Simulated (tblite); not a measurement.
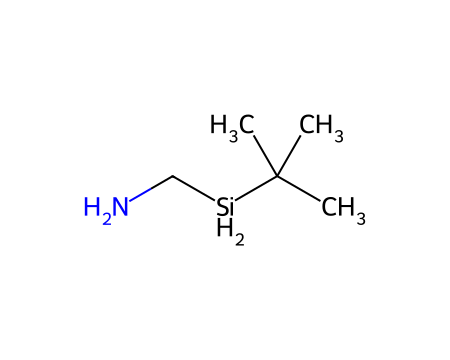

Structural formula above. Computed geometry: GFN2-xTB optimisation. A GFN2-xTB frequency run at this geometry shows a minimum.

Describe the 3D structure.

Formula C₅H₁₅NSi. SMILES: `CC(C)(C)[SiH2]CN`. It has no ring. Among its groups: primary amine, Si–H bond. The point group is C1. Coordination: 5 C tetrahedral; 1 Si tetrahedral; 1 N trigonal pyramidal.

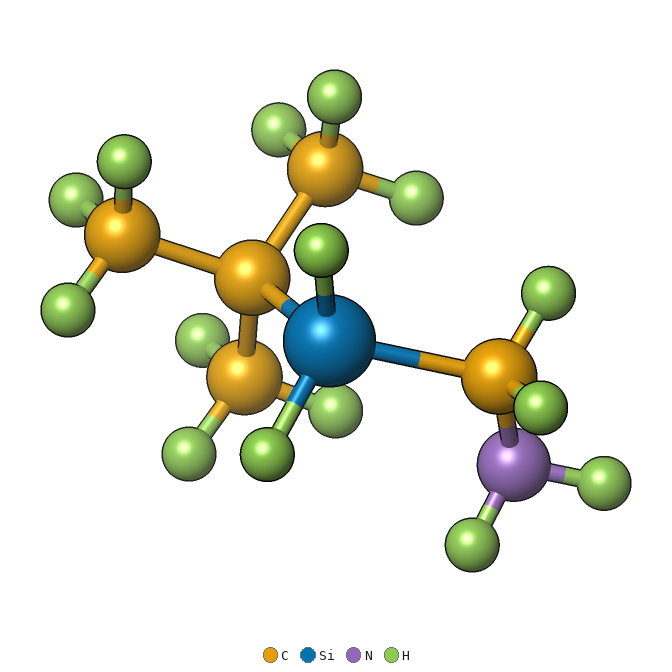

The GFN2-xTB harmonic vibrations run behind this (22 atoms in its input) took 1.5 s on one thread of Arm Neoverse N1, with a peak memory of 0.18 GiB. The host was shared, so the time is rough.
